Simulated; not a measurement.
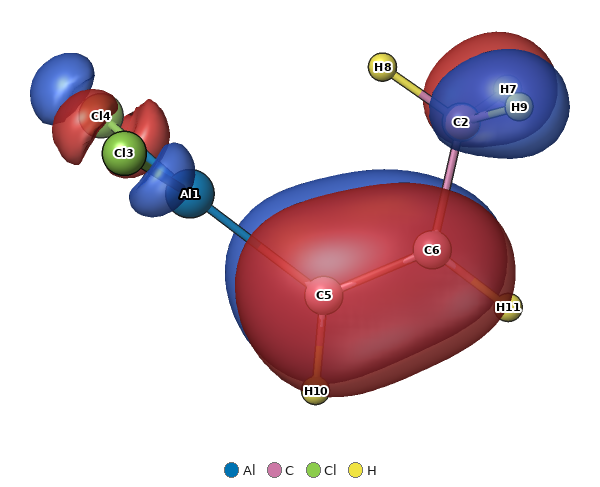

Figure. C$_{3}$H$_{5}$AlCl$_{2}$. The HOMO at ±0.1 Å⁻³ᐟ² (blue and red are the two phases), seen across its widest extent.

The product side of a reaction path; geometry: PBE0-D4/def2-TZVP; a saddle point, not a minimum.

Theory: RKS PBE0-D4/def2-TZVPP.

Input file:

```
crystal:
  periodic: [false, false, false]
  atoms:
    - {symbol: Al, position_ang: [-0.109962, -1.833240, -0.000128]}
    - {symbol: C, position_ang: [0.740073, 1.217770, -0.338648]}
    - {symbol: Cl, position_ang: [-0.356638, -2.697220, -1.887666]}
    - {symbol: Cl, position_ang: [1.268636, -2.777797, 1.255798]}
    - {symbol: C, position_ang: [-1.082423, -0.265548, 0.542769]}
    - {symbol: C, position_ang: [-0.569286, 0.945407, 0.318836]}
    - {symbol: H, position_ang: [1.407140, 1.777877, 0.323462]}
    - {symbol: H, position_ang: [1.265757, 0.297477, -0.628107]}
    - {symbol: H, position_ang: [0.611071, 1.816927, -1.245067]}
    - {symbol: H, position_ang: [-2.052762, -0.316409, 1.032680]}
    - {symbol: H, position_ang: [-1.121506, 1.834656, 0.626073]}
basis:
  gaussian: {orbitals: def2-TZVPP}
hamiltonian: {xc: pbe0, dispersion: d4}
output: {orbitals: {seedname: orbitals}}
```

Command:

```sh
dft run in.yaml --threads 8 --pin off --events-out ev --progress --plain --max-ram 19148MiB
```

> Describe this orbital and give its energy.

It lies mainly on C5 (about 40 %), C6 (about 30 %) and C2 (about 5 %); π-bonding across C5–C6. Its energy is −7.90 eV.

A run of the PBE0-D4/def2-TZVPP calculation behind this (11 atoms in its input) needed 1.9 s of wall time on 8 threads of Intel Xeon Platinum 8488C. The host was shared, so the time is rough. The program was a development build.
